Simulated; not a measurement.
Input

```
crystal:
  periodic: [false, false, false]
  atoms:
    - { symbol: Ti, position_ang: [0.0, 0.0, 0.0] }
    - { symbol: Cl, position_ang: [0.0, 0.0, 2.72] }
    - { symbol: O, position_ang: [1.8106, 0.0, -0.6394] }
    - { symbol: H, position_ang: [2.1269, -0.9521, -0.756] }
    - { symbol: F, position_ang: [-0.8619, 1.4933, -0.6094] }
    - { symbol: O, position_ang: [-0.9043, -1.5667, -0.6394] }
    - { symbol: H, position_ang: [-1.359, -2.0324, 0.133] }
    - { symbol: Br, position_ang: [1.4947, 2.2541, 0.8987] }
    - { symbol: H, position_ang: [0.8411, 1.2685, 2.2375] }
basis:
  gaussian: { orbitals: def2-SVP }
hamiltonian:
  xc: pbe
relax:
  f_tol: 0.15
  max_steps: 25
  restrain:
    - { distance: [0, 7], at: 3.75, k: 30.0 }
    - { distance: [8, 1], at: 2.57, k: 30.0 }
    - { distance: [0, 1], at: 2.37, k: 30.0 }
    - { distance: [8, 7], at: 1.55, k: 30.0 }
output:
  orbitals: {}
```

Launched as:

```sh
dft run input.yaml --threads 4 --pin off --max-ram 5120MiB --backend cpu --events-out ev --progress --plain --runs-dir out
```

The fields are those of the run's last geometry, not of the input's.

Not at a stationary point (largest force 1.2 eV/Å).

Method: RKS PBE/def2-SVP.

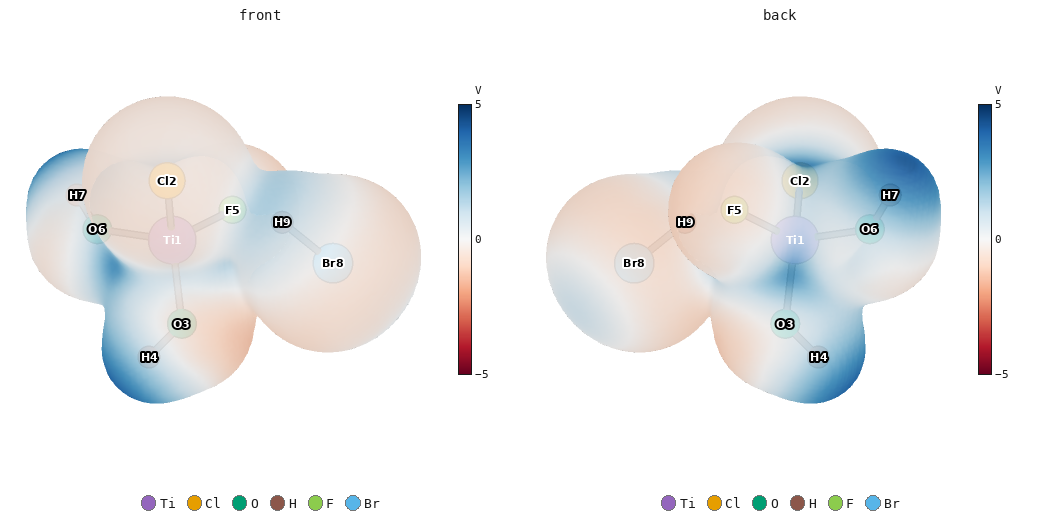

ClFH2O2Ti···HBr. The electrostatic potential painted on the density surface at 0.004 e/bohr³, seen from the front and from behind; the colour scale runs from red (negative) to blue (positive).

> Describe the electrostatic potential map.

The most negative region (about −1.3 V, or −30 kcal/mol for a unit charge) lies over O3, the most positive (about +4.0 V, or +92 kcal/mol for a unit charge) over H7. Br8 shows a σ-hole: about +0.9 V, or +21 kcal/mol for a unit charge at the tip opposite its bond, against about −0.7 V, or −16 kcal/mol for a unit charge on its flanks. O3 is a likely acceptor of a hydrogen bond.

Cost: the PBE/def2-SVP relaxation behind this (9 atoms in its input) took 15 s of wall time on 4 threads of AMD EPYC 9R45 (Zen 5), with a peak memory of 0.25 GiB. The host was shared, so the time is rough. The program was a development build.
